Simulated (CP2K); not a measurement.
**PBE-D3(0)/3-21G (lebedev grid 194, ngrids 4, radial grid 150) run of BNH3ClO (SMILES NB(O)Cl)**

What is the energy difference between two shapes of BNH3ClO at PBE-D3(0)/3-21G (lebedev grid 194, ngrids 4, radial grid 150)? 

Program for the calculation: CP2K 2026.2.

2 further runs of the same task are left out: 2 set aside as unsound or not needed. Runs told in other sessions of the task aren't counted.

### 1 The structure to begin with

BNH3ClO has 7 atoms, charge 0, and is taken as a singlet. SMILES: `NB(O)Cl`. Geometry: relaxed at PBE0-D4/def2-TZVP. This is one conformer, not always the lowest.

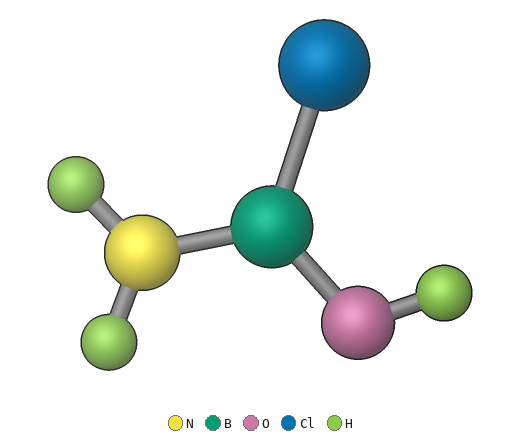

Viewed from a chosen angle; nitrogen yellow, boron teal, oxygen pink, chlorine blue, hydrogen green.

### 2 Energy and gradient at PBE-D3(0)/3-21G (lebedev grid 194, ngrids 4, radial grid 150)

molecule.xyz reads:

```xyz
7

N     -0.520100     0.976200    -0.014400
B      0.060900    -0.288100    -0.083300
O      1.097000    -0.622600     0.732400
Cl    -0.570000    -1.477100    -1.260400
H     -1.284200     1.257300    -0.599100
H     -0.194300     1.671700     0.633400
H      1.410800    -1.517400     0.591500
```

calc.inp reads:

```
&GLOBAL
   PROJECT_NAME calc
   RUN_TYPE ENERGY_FORCE
   PRINT_LEVEL MEDIUM
&END
&FORCE_EVAL
   METHOD Quickstep
   &DFT
      BASIS_SET_FILE_NAME ./3_21g.basis
      POTENTIAL_FILE_NAME POTENTIAL
      CHARGE 0
      MULTIPLICITY 1
      &QS
         METHOD GAPW
         EPS_DEFAULT 1.0E-10
      &END
      # plane-wave cutoff in Ry
      &MGRID
         CUTOFF 280
         REL_CUTOFF 40
         NGRIDS 4
      &END
      # no periodic images
      &POISSON
         PERIODIC NONE
         POISSON_SOLVER MULTIPOLE
      &END
      &SCF
         SCF_GUESS ATOMIC
         EPS_SCF 1.0E-06
         MAX_SCF 80
         ADDED_MOS 5
         &DIAGONALIZATION
            ALGORITHM STANDARD
         &END
         &MIXING
            METHOD DIRECT_P_MIXING
            ALPHA 0.4
         &END
      &END
      # exchange and correlation
      &XC
         &XC_FUNCTIONAL
            &GGA_X_PBE
            &END
            &GGA_C_PBE
            &END
         &END
         &VDW_POTENTIAL
            POTENTIAL_TYPE PAIR_POTENTIAL
            &PAIR_POTENTIAL
               TYPE DFTD3
               PARAMETER_FILE_NAME dftd3.dat
               REFERENCE_FUNCTIONAL PBE
               R_CUTOFF 15
            &END
         &END
      &END
      # extra output
      &PRINT
         &MOMENTS
            PERIODIC F
            REFERENCE COM
            MAX_MOMENT 1
         &END
         &MO ON
            ENERGIES T
            OCCUPATION_NUMBERS T
            NDIGITS 6
            &EACH
               QS_SCF 0
            &END
            ADD_LAST NUMERIC
         &END
         &HIRSHFELD OFF
         &END
      &END
   &END
   # atoms, cell and kinds
   &SUBSYS
      &CELL
         ABC [angstrom] 9.7 10.2 9
         PERIODIC NONE
      &END
      &TOPOLOGY
         COORD_FILE_NAME molecule.xyz
         COORD_FILE_FORMAT XYZ
         &CENTER_COORDINATES
         &END
      &END
      &KIND N
         BASIS_SET 3-21G
         POTENTIAL ALL
         LEBEDEV_GRID 194
         RADIAL_GRID 150
      &END
      &KIND B
         BASIS_SET 3-21G
         POTENTIAL ALL
         LEBEDEV_GRID 194
         RADIAL_GRID 150
      &END
      &KIND O
         BASIS_SET 3-21G
         POTENTIAL ALL
         LEBEDEV_GRID 194
         RADIAL_GRID 150
      &END
      &KIND Cl
         BASIS_SET 3-21G
         POTENTIAL ALL
         LEBEDEV_GRID 194
         RADIAL_GRID 150
      &END
      &KIND H
         BASIS_SET 3-21G
         POTENTIAL ALL
         LEBEDEV_GRID 194
         RADIAL_GRID 150
      &END
   &END
   # extra output
   &PRINT
      &FORCES ON
      &END
   &END
&END
```

The run is started by

```console
$ OMP_NUM_THREADS=1 cp2k.psmp -i calc.inp > calc.out 2>&1
```

Log, shortened:

```text
CP2K| version string:                                       CP2K version 2026.2
[...]
 GLOBAL| Method name                                                        CP2K
[...]
 GLOBAL| Run type                                                   ENERGY_FORCE
[...]
 DFT| Spin restricted Kohn-Sham (RKS) calculation                            RKS
 DFT| Multiplicity                                                             1
[...]
 DFT| Charge                                                                   0
[...]
 FUNCTIONAL| GGA_X_PBE:
[...]
 FUNCTIONAL| GGA_C_PBE:
[...]
 QS| Method:                                                                GAPW
[...]
 QS| Density cutoff [a.u.]:                                                140.0
[...]
 QS| Relative density cutoff [a.u.]:                                        20.0
[...]
                             - Atoms:                                          7
[...]
                             - Spherical basis functions:                     46
[...]
 Number of electrons:                                                         40
[...]
     1 P_Mix/Diag. 0.40E+00    0.6     1.09227492      -614.0988073464 -6.14E+02
[...]
    12 DIIS/Diag.  0.31E-05    0.6     0.00000089      -613.5119565817 -2.42E-11
  *** SCF run converged in    12 steps ***
[...]
  Overlap energy of the core charge distribution:               0.00001101268163
  Self energy of the core charge distribution:               -340.03588305317749
  Core Hamiltonian energy:                                   -281.03822415473570
  Hartree energy:                                              99.24656347539542
  Exchange-correlation energy:                                -16.86014285953802
  Dispersion energy:                                           -0.00168815001610
[...]
                     Mulliken Population Analysis
 #  Atom  Element  Kind  Atomic population                           Net charge
       1     N        1          7.755041                             -0.755041
       2     B        2          4.492651                              0.507349
       3     O        3          8.513391                             -0.513391
       4     Cl       4         17.244879                             -0.244879
       5     H        5          0.687366                              0.312634
       6     H        5          0.686393                              0.313607
       7     H        5          0.620278                              0.379722
 # Total charge                             40.000000                  0.000000
[...]
  Dipole moment [Debye]
    X=  0.2324077E+00 Y=  0.1494634E+01 Z=  0.9499716E+00  Total=      1.7861666
  Decoupling Energy:                                               0.0000520149
 ENERGY| Total FORCE_EVAL ( QS ) energy [hartree]           -613.511956581746745
 FORCES| Atomic forces [hartree/bohr]
 FORCES|   Atom     x               y               z               |f|
 FORCES|      1 -3.65286530E-07 -3.92023820E-03 -1.95234812E-03   4.37948979E-03
 FORCES|      2 -5.98961683E-03  1.23935924E-02  4.60537256E-04   1.37727534E-02
 FORCES|      3  6.40119519E-03  2.49049914E-02  1.81812660E-02   3.14927345E-02
 FORCES|      4 -1.04230522E-02 -1.46313498E-02 -1.72788863E-02   2.49254152E-02
 FORCES|      5 -1.37157563E-02  5.59226296E-03 -1.02700892E-02   1.80241535E-02
 FORCES|      6  6.53642836E-03  1.04867496E-02  1.13008433E-02   1.67453239E-02
 FORCES|      7  1.71249208E-02 -3.44631696E-02 -6.21514977E-04   3.84884301E-02
 FORCES| Sum    -6.62461532E-05  3.62838705E-04 -1.80192058E-04
 FORCES| Total atomic force                                       4.10499277E-04
[...]
```

Run time: 9 s. Hardware: 1 thread of Arm Neoverse V2, shared host; peak memory 0.55 GiB.

### 3 The distorted shape at the same level

molecule.xyz reads:

```xyz
7

N     -0.496332     0.922948    -0.020879
B      0.011985    -0.231962    -0.022469
O      1.058710    -0.655722     0.661851
Cl    -0.539518    -1.516016    -1.320844
H     -1.276022     1.272585    -0.604650
H     -0.255625     1.722692     0.529313
H      1.417444    -1.560700     0.492335
```

run.inp reads:

```
&GLOBAL
   PROJECT_NAME run
   RUN_TYPE ENERGY_FORCE
   PRINT_LEVEL MEDIUM
&END GLOBAL

&FORCE_EVAL
   METHOD Quickstep
   &DFT
      BASIS_SET_FILE_NAME ./3_21g.basis
      POTENTIAL_FILE_NAME POTENTIAL
      &QS
         METHOD GAPW
         EPS_DEFAULT 1.0E-10
      &END QS
      &MGRID
         CUTOFF 280
         REL_CUTOFF 40
         NGRIDS 4
      &END MGRID
      # isolated system
      &POISSON
         PERIODIC NONE
         POISSON_SOLVER MULTIPOLE
      &END POISSON
      &SCF
         SCF_GUESS ATOMIC
         EPS_SCF 1.0E-06
         MAX_SCF 80
         ADDED_MOS 5
         &DIAGONALIZATION
            ALGORITHM STANDARD
         &END DIAGONALIZATION
         &MIXING
            METHOD DIRECT_P_MIXING
            ALPHA 0.4
         &END MIXING
      &END SCF
      &XC
         &XC_FUNCTIONAL
            &GGA_X_PBE
            &END GGA_X_PBE
            &GGA_C_PBE
            &END GGA_C_PBE
         &END XC_FUNCTIONAL
         &VDW_POTENTIAL
            POTENTIAL_TYPE PAIR_POTENTIAL
            &PAIR_POTENTIAL
               TYPE DFTD3
               PARAMETER_FILE_NAME dftd3.dat
               REFERENCE_FUNCTIONAL PBE
               R_CUTOFF 15
            &END PAIR_POTENTIAL
         &END VDW_POTENTIAL
      &END XC
      # extra output
      &PRINT
         &MOMENTS
            PERIODIC F
            REFERENCE COM
            MAX_MOMENT 1
         &END MOMENTS
         &MO ON
            ENERGIES T
            OCCUPATION_NUMBERS T
            NDIGITS 6
            &EACH
               QS_SCF 0
            &END EACH
            ADD_LAST NUMERIC
         &END MO
         &HIRSHFELD OFF
         &END HIRSHFELD
      &END PRINT
   &END DFT
   &SUBSYS
      # box in angstrom
      &CELL
         ABC 9.7 10.3 9
         PERIODIC NONE
      &END CELL
      &TOPOLOGY
         COORD_FILE_NAME molecule.xyz
         COORD_FILE_FORMAT XYZ
         &CENTER_COORDINATES
         &END CENTER_COORDINATES
      &END TOPOLOGY
      &KIND N
         BASIS_SET 3-21G
         POTENTIAL ALL
         LEBEDEV_GRID 194
         RADIAL_GRID 150
      &END KIND
      &KIND B
         BASIS_SET 3-21G
         POTENTIAL ALL
         LEBEDEV_GRID 194
         RADIAL_GRID 150
      &END KIND
      &KIND O
         BASIS_SET 3-21G
         POTENTIAL ALL
         LEBEDEV_GRID 194
         RADIAL_GRID 150
      &END KIND
      &KIND Cl
         BASIS_SET 3-21G
         POTENTIAL ALL
         LEBEDEV_GRID 194
         RADIAL_GRID 150
      &END KIND
      &KIND H
         BASIS_SET 3-21G
         POTENTIAL ALL
         LEBEDEV_GRID 194
         RADIAL_GRID 150
      &END KIND
   &END SUBSYS
   &PRINT
      &FORCES ON
      &END FORCES
   &END PRINT
&END FORCE_EVAL
```

The run is started by

```console
$ OMP_NUM_THREADS=1 cp2k.psmp -i run.inp > run.out 2>&1
```

Log, shortened:

```text
CP2K| version string:                                       CP2K version 2026.2
[...]
 GLOBAL| Method name                                                        CP2K
[...]
 GLOBAL| Run type                                                   ENERGY_FORCE
[...]
 DFT| Spin restricted Kohn-Sham (RKS) calculation                            RKS
 DFT| Multiplicity                                                             1
[...]
 DFT| Charge                                                                   0
[...]
 FUNCTIONAL| GGA_X_PBE:
[...]
 FUNCTIONAL| GGA_C_PBE:
[...]
 QS| Method:                                                                GAPW
[...]
 QS| Density cutoff [a.u.]:                                                140.0
[...]
 QS| Relative density cutoff [a.u.]:                                        20.0
[...]
                             - Atoms:                                          7
[...]
                             - Spherical basis functions:                     46
[...]
 Number of electrons:                                                         40
[...]
     1 P_Mix/Diag. 0.40E+00    0.6     1.11024561      -614.1508203061 -6.14E+02
[...]
    12 DIIS/Diag.  0.19E-05    0.6     0.00000080      -613.4845038335 -2.84E-11
  *** SCF run converged in    12 steps ***
[...]
  Overlap energy of the core charge distribution:               0.00008055074778
  Self energy of the core charge distribution:               -340.03588305317749
  Core Hamiltonian energy:                                   -280.88510248815987
  Hartree energy:                                              99.08944993990738
  Exchange-correlation energy:                                -16.87864034140743
  Dispersion energy:                                           -0.00161143317767
[...]
  Dipole moment [Debye]
    X=  0.1905721E+00 Y=  0.2594328E+01 Z=  0.1478204E+01  Total=      2.9919796
  Decoupling Energy:                                               0.0002329071
 ENERGY| Total FORCE_EVAL ( QS ) energy [hartree]           -613.484503833511098
[...]
```

It took 9 s on 1 thread of Arm Neoverse V2, shared host; peak memory 0.55 GiB.

### 4 Summary of results

At PBE-D3(0)/3-21G (lebedev grid 194, ngrids 4, radial grid 150):

```
                                 quantity          value
                first shape: total energy  -613.51196 Eh
               first shape: dipole moment         1.79 D
                 first shape: HOMO energy       -6.04 eV
                 first shape: LUMO energy        1.27 eV
               first shape: HOMO–LUMO gap        7.32 eV
           first shape: dispersion energy   -4.43 kJ/mol
    first shape: largest force on an atom     1.979 eV/Å
            distorted shape: total energy  -613.48450 Eh
           distorted shape: dipole moment         2.99 D
             distorted shape: HOMO energy       -6.55 eV
             distorted shape: LUMO energy        1.00 eV
           distorted shape: HOMO–LUMO gap        7.55 eV
       distorted shape: dispersion energy   -4.23 kJ/mol
distorted shape: largest force on an atom     9.649 eV/Å
   energy change with the atoms displaced       0.747 eV
```

In words: With the atoms displaced the energy rises by 0.75 eV (72.1 kJ/mol). The first shape isn't relaxed at this level, so the change isn't measured from a minimum. The largest force (first shape) is 1.98 eV/Å: the shape isn't a stationary point for this species at this level.
